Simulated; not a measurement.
**Molecular dynamics, with input and output: AlSi$_{8}$Cl$_{3}$O$_{16}$ (part 3 of 5)**

Continued. System: AlSi$_{8}$Cl$_{3}$O$_{16}$ (slab, 28 atoms in the cell). Method: DFT PBE, scalar-relativistic, plane waves, PAW, PAW set soft_1, no spin polarisation; cutoff 420 eV, 2×2×1 k-mesh, Fermi–Dirac smearing of 0.05 eV. The structure derives from an entry of the Crystallography Open Database. The input holds or restrains some coordinates. It belongs to a series of runs on one base structure; here: dynamics from the last frame of the run before.

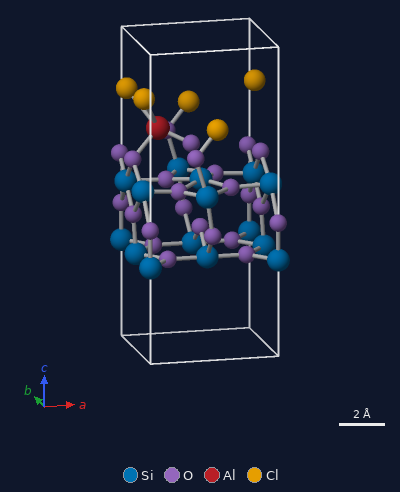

Figure 1. The geometry at step 78 of the log (ball-and-stick view of the cell of the calculation, with the vacuum cut short, seen slightly off an axis).

**Trajectory as extended XYZ, continued**
```
28
Lattice="5.8780 0.0000 0.0000 0.0000 5.3204 0.0000 0.0000 0.0000 15.7489" Properties=species:S:1:pos:R:3:forces:R:3 step=33 time_fs=33.0 energy=-17951.41454 temperature=1147.1
Si    0.0000    0.0000    1.0000   -1.0709  -0.1214   4.7756
Si    2.9390    1.3301    1.0000    0.2944  -0.1871   0.3651
O    -0.3410   -0.1192    2.7011    0.7909   1.9345   1.1026
O     1.1292    1.3301    1.0000   -1.5435  -0.1462  -1.9940
O     2.9192    0.0264    2.1488    0.2448  -1.3655  -0.1882
O     4.7489    1.3301    1.0000    1.0416  -0.4383  -3.7602
Si    2.7472   -0.3504    3.9755    1.3916   2.9050   1.0833
Si   -0.3550    1.3059    4.0590    0.6660  -0.8839   0.2794
O     2.2581   -0.3609    5.8269   -0.9712   0.0128   0.7547
O     3.7541    1.1510    4.4120   -0.1346   0.1934  -1.3845
O    -0.2718   -0.0720    5.0760    1.0402  -0.7525   0.2801
O     1.5327    1.1114    3.8129   -0.5712   1.0120   1.1322
Si    0.0000    2.6602    1.0000   -1.1132  -0.1015   5.4219
Si    2.9390    3.9903    1.0000    0.4294   0.3502   0.3089
O    -0.3606    2.6379    2.7219    1.5522  -1.0293   1.7363
O     1.1292    3.9903    1.0000   -1.3423  -0.1172  -2.0794
O     2.9543    2.6551    2.0530   -0.3658  -0.2316  -2.4306
O     4.7489    3.9903    1.0000    0.7535  -0.3060  -4.3403
Si    2.3573    2.2964    4.7234    2.5498  -0.2520  -6.1332
Si   -0.2379    4.0061    3.9551   -0.9598  -1.6330  -0.2700
O     2.4328    2.4475    6.2155   -1.6401   1.8051   3.8325
O     3.8318    3.6613    4.0849    0.4243   2.0501   0.6629
O     0.0418    2.6775    5.1155   -0.6796   0.2987   0.4257
O     1.6086    3.8340    3.7535   -2.2897  -1.5479   0.9864
Al    0.9496    3.6204    6.6184    1.2150  -0.9174  -0.7371
Cl    0.4069    1.9852    8.2491   -0.5850   1.6189   0.1891
Cl    3.3001    5.3356    7.1335    0.0120  -0.7040  -0.1308
Cl    0.0671    4.9004    8.2368    0.8612  -1.4460   0.1116
28
Lattice="5.8780 0.0000 0.0000 0.0000 5.3204 0.0000 0.0000 0.0000 15.7489" Properties=species:S:1:pos:R:3:forces:R:3 step=44 time_fs=44.0 energy=-17951.19740 temperature=1063.5
Si    0.0000    0.0000    1.0000   -0.9893   0.0521   4.9142
Si    2.9390    1.3301    1.0000    0.1438   0.0488  -0.8300
O    -0.3374   -0.0684    2.8378    0.9404   0.8176  -1.6841
O     1.1292    1.3301    1.0000   -1.5228  -0.7658  -2.0147
O     2.9841   -0.0261    2.0203   -0.6624   0.3242   2.2586
O     4.7489    1.3301    1.0000    0.7556  -0.5508  -3.5984
Si    2.7633   -0.3624    4.0065   -2.1303   3.4397   0.3945
Si   -0.2246    1.2439    4.1216   -0.4605  -0.6030  -0.1119
O     2.0958   -0.3161    5.8489    0.7669   0.2104   0.0587
O     3.7900    1.0034    4.3066   -0.6698   2.7955  -0.2480
O    -0.2691   -0.1074    5.2278    1.1714  -0.8569  -1.4133
O     1.5628    1.1187    3.7959   -0.0019   0.3347   1.1672
Si    0.0000    2.6602    1.0000   -0.8784  -0.4420   5.6365
Si    2.9390    3.9903    1.0000    0.2251   0.4071  -2.1573
O    -0.3076    2.4921    2.7499    0.4554   1.4397   1.4364
O     1.1292    3.9903    1.0000   -1.9431   0.4585  -2.0067
O     2.8211    2.7004    1.9809    1.1049  -2.0914  -0.4061
O     4.7489    3.9903    1.0000    1.1852  -0.4147  -3.1178
Si    2.4333    2.3340    4.6173    2.2831  -0.3721   1.1696
Si   -0.2923    4.0187    3.9820    0.5562  -2.6458   0.9917
O     2.5684    2.4704    6.3418   -2.0605   1.4321  -4.2706
O     3.8530    3.7737    4.0013   -0.0847  -1.6579   1.1628
O     0.0441    2.6360    5.1390   -0.9320   0.5422   0.3314
O     1.5006    3.8015    3.6963    1.9891   0.3125   1.8142
Al    1.0321    3.5839    6.6217    0.6561  -0.8854  -0.2894
Cl    0.3972    2.0186    8.2246   -0.7347   0.8911   0.3145
Cl    3.2444    5.4351    7.0959   -0.0705  -1.3392   0.1487
Cl    0.0171    4.8401    8.1936    0.9078  -0.8813   0.3494
28
Lattice="5.8780 0.0000 0.0000 0.0000 5.3204 0.0000 0.0000 0.0000 15.7489" Properties=species:S:1:pos:R:3:forces:R:3 step=56 time_fs=56.0 energy=-17952.37734 temperature=1519.2
Si    0.0000    0.0000    1.0000   -0.6577   0.3767   5.1953
Si    2.9390    1.3301    1.0000    0.3675  -3.6317  -2.2374
O    -0.2604    0.0252    2.8719    0.4449  -2.4411  -1.1999
O     1.1292    1.3301    1.0000   -1.7022  -1.0663  -2.2852
O     3.0026   -0.0588    2.0509   -1.0138   1.0081   1.7781
O     4.7489    1.3301    1.0000    0.6119  -0.0091  -3.1222
Si    2.7011   -0.2379    4.0583   -1.2515  -0.6165  -0.2798
Si   -0.1046    1.1565    4.1887   -1.3921   1.0578   0.0478
O     1.9811   -0.2474    5.8813    1.8016   0.5100  -0.0812
O     3.7888    1.0588    4.1781    0.6115   2.1467   1.2448
O    -0.1852   -0.2040    5.2782   -0.5656   0.5502  -2.1992
O     1.5996    1.1552    3.8718    0.4652   0.0384   0.6996
Si    0.0000    2.6602    1.0000   -0.5626  -0.6871   5.9039
Si    2.9390    3.9903    1.0000   -0.0078   0.9203  -2.0382
O    -0.2146    2.4470    2.8798   -0.6201   2.3629  -1.0276
O     1.1292    3.9903    1.0000   -1.9782   0.4469  -1.8239
O     2.7628    2.6194    1.8751    1.6111   1.5134   2.1574
O     4.7489    3.9903    1.0000    1.2154  -0.7344  -2.2274
Si    2.6207    2.3670    4.5292    1.1061   1.6217   0.6006
Si   -0.3223    3.9182    4.0452    1.8350  -1.3413  -0.3125
O     2.5666    2.5999    6.1830    0.1193  -0.4456  -2.8933
O     3.8459    3.7983    4.0031   -1.5667  -0.6854   1.0401
O    -0.0270    2.6239    5.1958   -0.6299  -0.6572   0.7066
O     1.5214    3.7816    3.7731    2.3458   0.8451   1.1587
Al    1.1469    3.5046    6.6088   -1.3086   0.1140  -0.3239
Cl    0.3600    2.0871    8.2095   -0.5656  -0.1310   0.3828
Cl    3.1826    5.4968    7.0613    0.3284  -0.9469   0.6695
Cl   -0.0032    4.7422    8.1594    0.9586  -0.1189   0.4667
28
Lattice="5.8780 0.0000 0.0000 0.0000 5.3204 0.0000 0.0000 0.0000 15.7489" Properties=species:S:1:pos:R:3:forces:R:3 step=67 time_fs=67.0 energy=-17952.25176 temperature=1471.1
Si    0.0000    0.0000    1.0000   -0.4473   0.1180   6.2598
Si    2.9390    1.3301    1.0000    0.1538  -3.6132  -0.8218
O    -0.1535   -0.0339    2.8141    0.0021  -0.5964  -0.1388
O     1.1292    1.3301    1.0000   -1.6576  -0.3198  -2.3020
O     2.9483   -0.0217    2.2011   -0.4472  -0.1434  -1.1595
O     4.7489    1.3301    1.0000    0.9032   0.2610  -2.7393
Si    2.5993   -0.1351    4.0958    2.6660  -1.6666  -0.4982
Si   -0.0523    1.1139    4.2438   -1.8135   1.1091  -1.5994
O     1.9979   -0.1542    5.9067    0.5785  -0.3534  -0.0201
O     3.8373    1.2440    4.1386    2.3432  -2.9560   0.5638
O    -0.1399   -0.2626    5.1757   -1.0516   0.4814  -0.1436
O     1.6483    1.2052    3.9907   -1.3678   1.4181  -0.4469
Si    0.0000    2.6602    1.0000   -0.3953  -0.2662   6.0676
Si    2.9390    3.9903    1.0000   -0.0591   2.1605   0.0150
O    -0.1649    2.5604    2.9341   -0.1572  -0.5325  -2.1906
O     1.1292    3.9903    1.0000   -1.6353  -0.0446  -2.1696
O     2.8251    2.6228    1.9174    0.9763   1.3019   1.2659
O     4.7489    3.9903    1.0000    0.9789  -0.6303  -2.4674
Si    2.8363    2.4594    4.4494   -1.7701   1.7186  -4.2379
Si   -0.2818    3.7725    4.0925    0.5404   1.6653  -0.9865
O     2.5476    2.7053    5.8852   -0.2576  -0.7374   6.6610
O     3.7736    3.7736    4.0779    4.0774   2.5046  -0.1793
O    -0.1347    2.5708    5.2976    0.6120  -0.8013   0.2858
O     1.6808    3.8160    3.9250   -3.2017  -0.4363  -0.7685
Al    1.2029    3.4337    6.5816   -1.5754   0.7781  -0.6460
Cl    0.3070    2.1461    8.2087   -0.1973  -1.0804   0.4065
Cl    3.1386    5.5215    7.0536    1.3631  -0.0585   1.6457
Cl    0.0106    4.6482    8.1434    0.8391   0.7199   0.3443
28
Lattice="5.8780 0.0000 0.0000 0.0000 5.3204 0.0000 0.0000 0.0000 15.7489" Properties=species:S:1:pos:R:3:forces:R:3 step=78 time_fs=78.0 energy=-17951.84631 temperature=1313.0
Si    0.0000    0.0000    1.0000   -0.2452  -0.3221   6.9236
Si    2.9390    1.3301    1.0000   -0.0252  -0.9601   0.8767
O    -0.0458   -0.1354    2.7404   -0.3065   1.7247   0.2997
O     1.1292    1.3301    1.0000   -1.3570   0.4218  -2.3225
O     2.8619    0.0128    2.2824    0.2832  -0.2153  -1.9038
O     4.7489    1.3301    1.0000    1.0958   0.0039  -2.6549
Si    2.5876   -0.0878    4.1164    2.0525   0.4083   0.1402
Si   -0.0724    1.1145    4.2413   -1.0488   0.1146  -1.3084
O     2.0596   -0.0818    5.9226   -0.1200  -0.6992  -0.6540
O     4.0121    1.2703    4.1448   -1.6483  -0.8562  -0.0412
O    -0.1592   -0.2879    5.0618    0.5359   0.4576   2.0307
O     1.6334    1.3305    4.0779    0.8917  -0.5986  -1.4716
Si    0.0000    2.6602    1.0000   -0.3468   0.1770   6.3480
Si    2.9390    3.9903    1.0000   -0.0811   1.8487   0.3012
O    -0.1300    2.6441    2.8382   -0.0710  -1.8927  -1.0161
O     1.1292    3.9903    1.0000   -1.1274  -0.6059  -2.8562
O     2.9550    2.7056    2.0551   -0.1719  -1.6339   0.2101
O     4.7489    3.9903    1.0000    0.8874  -0.2346  -3.1863
Si    2.9724    2.6082    4.2688   -3.5335  -1.0049   2.8459
Si   -0.2123    3.6905    4.1071    0.7420   2.8723  -0.5858
O     2.5541    2.7364    5.9026    2.4749  -1.7072  -0.1589
O     3.9357    3.9126    4.1445    0.0385   1.0286  -0.8318
O    -0.2028    2.4736    5.4056    1.2536   1.0171  -1.8865
O     1.6686    3.8304    4.0289   -0.7328  -0.0464  -1.5934
Al    1.1876    3.3958    6.5320   -1.6247   0.7551  -0.0609
Cl    0.2465    2.1707    8.2216   -0.0434  -1.7196   0.4880
Cl    3.1379    5.5425    7.0985    1.6339   0.2461   1.7924
Cl    0.0517    4.5772    8.1390    0.5942   1.4206   0.2759
28
Lattice="5.8780 0.0000 0.0000 0.0000 5.3204 0.0000 0.0000 0.0000 15.7489" Properties=species:S:1:pos:R:3:forces:R:3 step=89 time_fs=89.0 energy=-17950.77263 temperature=900.0
Si    0.0000    0.0000    1.0000   -0.0694  -0.1588   6.2212
Si    2.9390    1.3301    1.0000    0.0160   0.0480   1.4261
O     0.0382   -0.1264    2.6948   -0.8276   1.6567   1.5210
O     1.1292    1.3301    1.0000   -0.8872   0.5351  -2.8239
O     2.7966    0.0287    2.2330    0.9748  -0.5426  -1.2474
O     4.7489    1.3301    1.0000    0.7122  -0.5927  -3.0604
Si    2.6623   -0.0276    4.1419    1.1763   1.5038   0.5035
Si   -0.1246    1.1194    4.1857    1.6369  -0.7899  -0.5396
O     2.1240   -0.0583    5.9040    0.8040  -0.6358   0.4371
O     4.0805    1.2241    4.1454   -3.7676   1.2864  -0.5280
O    -0.1356   -0.2707    5.0843    2.0012   0.9972   1.7499
O     1.6628    1.4190    4.0639    0.8210  -1.9728  -1.4166
Si    0.0000    2.6602    1.0000   -0.2033   0.0588   5.2989
Si    2.9390    3.9903    1.0000    0.0057   0.3535   1.2628
O    -0.1016    2.6100    2.6912   -0.2524  -0.0083   3.3292
O     1.1292    3.9903    1.0000   -0.5950  -0.8595  -3.1546
O     3.0733    2.6978    2.2033   -1.1452  -0.4842  -1.0590
O     4.7489    3.9903    1.0000    0.6097   0.2666  -3.3868
Si    2.9738    2.7216    4.1801   -1.1717  -2.1000   3.2245
Si   -0.1154    3.7183    4.0888   -0.4057   1.8443  -1.8841
O     2.6897    2.6710    5.9619   -0.2917   0.8164  -1.5264
O     4.0932    4.1148    4.1439   -5.4070  -3.3147  -1.2353
O    -0.1842    2.4439    5.3888    1.0719   1.8882  -2.4248
O     1.6035    3.8452    4.0248    2.9873   0.9887  -0.9491
Al    1.1199    3.3837    6.4727    1.2504  -0.3975  -0.2376
Cl    0.1846    2.1409    8.2493    0.2106  -1.6078   0.1078
Cl    3.1860    5.5693    7.1966    0.3630  -0.2120   0.0735
Cl    0.1126    4.5509    8.1442    0.3825   1.4332   0.3182
28
Lattice="5.8780 0.0000 0.0000 0.0000 5.3204 0.0000 0.0000 0.0000 15.7489" Properties=species:S:1:pos:R:3:forces:R:3 step=100 time_fs=100.0 energy=-17952.72015 temperature=1650.9
Si    0.0000    0.0000    1.0000    0.0005   0.1925   5.4026
Si    2.9390    1.3301    1.0000    0.0804   1.2097   1.0698
O     0.0606   -0.0114    2.7492   -1.4682  -0.8327   0.7700
O     1.1292    1.3301    1.0000   -1.2182   0.5778  -2.7996
O     2.7999    0.0090    2.0909    1.2515  -0.2490  -0.4877
O     4.7489    1.3301    1.0000    1.0835  -0.6916  -2.9516
Si    2.7817    0.0809    4.1882   -0.9305  -1.5312   0.8721
Si   -0.1248    1.1023    4.1084    1.2915   1.3397   0.6873
O     2.2410   -0.0788    5.9149    0.9207  -0.2135   1.1656
O     3.9397    1.2552    4.1159    3.0998   0.9874   0.0539
O     0.0008   -0.1960    5.2074   -0.7849  -0.2958  -1.9495
O     1.7373    1.3809    3.9537   -1.5305  -0.6440  -0.2784
Si    0.0000    2.6602    1.0000   -0.2166  -0.2680   5.4542
Si    2.9390    3.9903    1.0000    0.1550  -1.1343   1.1045
O    -0.0905    2.5701    2.7460   -0.2448   1.0600   1.4582
O     1.1292    3.9903    1.0000   -1.3422  -0.7081  -2.4912
O     3.1128    2.6504    2.2702   -1.4143   0.2929  -2.8218
O     4.7489    3.9903    1.0000    1.2690   0.4706  -2.6477
Si    2.9211    2.7522    4.2192   -0.6888  -2.1586   1.4708
Si   -0.0334    3.8263    4.0034   -1.2196   1.4775  -0.2456
O     2.8137    2.6492    5.9208   -2.3754   1.2096  -0.4672
O     3.9411    4.1155    4.0659    1.7667  -1.0715  -0.2481
O    -0.0923    2.5397    5.2049    0.2554   0.8509  -0.9372
O     1.7091    3.9258    3.9504   -0.4465   0.9629  -0.4180
Al    1.0958    3.3608    6.4076    1.9930  -0.2240   0.3886
Cl    0.1300    2.0605    8.2798    0.5511  -0.7158  -0.5370
Cl    3.2486    5.5900    7.2996   -0.1652  -0.3757  -0.8459
Cl    0.1865    4.5690    8.1594    0.3277   0.4823   0.2286
28
Lattice="5.8780 0.0000 0.0000 0.0000 5.3204 0.0000 0.0000 0.0000 15.7489" Properties=species:S:1:pos:R:3:forces:R:3 step=111 time_fs=111.0 energy=-17952.39121 temperature=1524.8
Si    0.0000    0.0000    1.0000   -0.1951   0.3430   4.2151
Si    2.9390    1.3301    1.0000    0.1587   2.5141  -0.6561
O    -0.0180    0.0451    2.8330   -1.1972  -1.9655  -2.7408
O     1.1292    1.3301    1.0000   -1.3243   0.1662  -2.1587
O     2.8885   -0.0210    1.9222    0.5978   1.0687   1.6775
O     4.7489    1.3301    1.0000    1.3754  -0.5548  -2.5663
Si    2.8691    0.1270    4.2716   -1.0267  -3.5118   0.6288
Si   -0.0700    1.1460    4.0655    0.8520   3.9301   2.0032
O     2.4181   -0.1143    5.9939   -0.0617   0.2028  -0.3947
O     3.9696    1.3530    4.0874    1.9209  -0.6702   0.6513
O     0.0948   -0.1297    5.2140   -1.6822   0.3134  -1.9706
O     1.7311    1.2963    3.8246    0.5113   0.9018   1.2582
Si    0.0000    2.6602    1.0000   -0.3692  -0.3620   5.4540
Si    2.9390    3.9903    1.0000    0.3046  -3.6370  -0.8607
O    -0.0957    2.5975    2.8795    0.0613   0.7095  -4.1250
O     1.1292    3.9903    1.0000   -1.5562  -0.2764  -1.7951
O     3.0519    2.6205    2.1477   -1.1096   0.5621  -1.6445
O     4.7489    3.9903    1.0000    1.5716   0.3900  -2.1759
Si    2.8408    2.7050    4.3052    0.4528   0.6471  -3.6963
Si    0.0006    3.9906    3.9074   -0.9404  -0.5807   1.0572
O     2.7759    2.7041    5.8665   -2.1931  -0.1547   2.7916
O     3.8855    4.0396    3.9664    3.7997   1.1828   0.7421
O     0.0268    2.6929    4.9820    0.5633  -0.7775   4.2395
O     1.7937    4.0655    3.8464   -2.0872  -0.6322   0.4418
Al    1.1492    3.3299    6.3574    0.0641   0.5652   0.8296
Cl    0.0937    1.9564    8.2935    0.9395   0.2078  -0.8905
Cl    3.3086    5.5997    7.3794    0.2953  -0.0160  -0.2596
Cl    0.2712    4.6028    8.1816    0.2747  -0.5657  -0.0548
28
Lattice="5.8780 0.0000 0.0000 0.0000 5.3204 0.0000 0.0000 0.0000 15.7489" Properties=species:S:1:pos:R:3:forces:R:3 step=122 time_fs=122.0 energy=-17952.38889 temperature=1523.8
Si    0.0000    0.0000    1.0000   -0.5507   0.1896   3.6930
Si    2.9390    1.3301    1.0000    0.1723   1.0916  -3.7607
O    -0.1711    0.0058    2.7518    0.9065   1.8850  -1.2698
O     1.1292    1.3301    1.0000   -1.2060  -0.3817  -2.0762
O     3.0179    0.0075    1.8695   -0.5430  -0.2163   2.9581
O     4.7489    1.3301    1.0000    1.3057   0.3218  -2.9136
Si    2.9202    0.0425    4.3764    1.1868  -0.5224  -1.2177
Si    0.0146    1.3267    4.0859   -0.7812   0.6908  -0.8813
O     2.5912   -0.1376    6.0466   -0.9481   0.2099  -1.2615
O     4.1191    1.4174    4.1064   -3.0800  -0.8881   1.1259
O     0.0781   -0.0398    5.0901   -0.5740   0.9655   0.2388
O     1.7575    1.2717    3.7775    2.0893   1.3424   1.5761
Si    0.0000    2.6602    1.0000   -0.4881  -0.1469   4.3907
Si    2.9390    3.9903    1.0000    0.2218  -1.5329  -3.0298
O    -0.0923    2.6755    2.7780    0.8165  -0.0550  -0.2987
O     1.1292    3.9903    1.0000   -1.1267   0.3644  -1.9834
O     2.9171    2.6370    1.9329    0.1438   1.0116   3.2364
O     4.7489    3.9903    1.0000    1.2549  -0.2985  -2.8552
Si    2.7827    2.6728    4.2789    2.3304   1.0395  -1.1444
Si   -0.0075    4.1253    3.8541   -1.1612  -2.6285   1.0568
O     2.6208    2.7410    5.9353    3.2852  -2.1998  -2.4261
O     4.0518    4.0292    3.9221   -2.0027   0.1216   1.8119
O     0.1766    2.8026    5.0055   -0.8009  -0.7887   1.3417
O     1.7672    4.1626    3.7721    1.7181  -1.8359   1.0916
Al    1.1920    3.3281    6.3566   -4.1027   2.2934   3.8778
Cl    0.0872    1.8585    8.2791    0.9930   0.9057  -0.7793
Cl    3.3781    5.6091    7.4501    0.6096   0.3394   0.0981
Cl    0.3656    4.6189    8.2008    0.3312  -1.2775  -0.5991
```

The PBE dynamics run behind this (28 atoms in its input) took 25 min of wall time on 2 threads of Arm Neoverse V1, with a peak memory of 1 GiB. The command was `dft run input.yaml --threads 2 --pin off --max-ram 5120MiB --backend cpu --events-out ev --progress --plain --runs-dir out`. The host was shared, so the time is rough. The program was a development build.
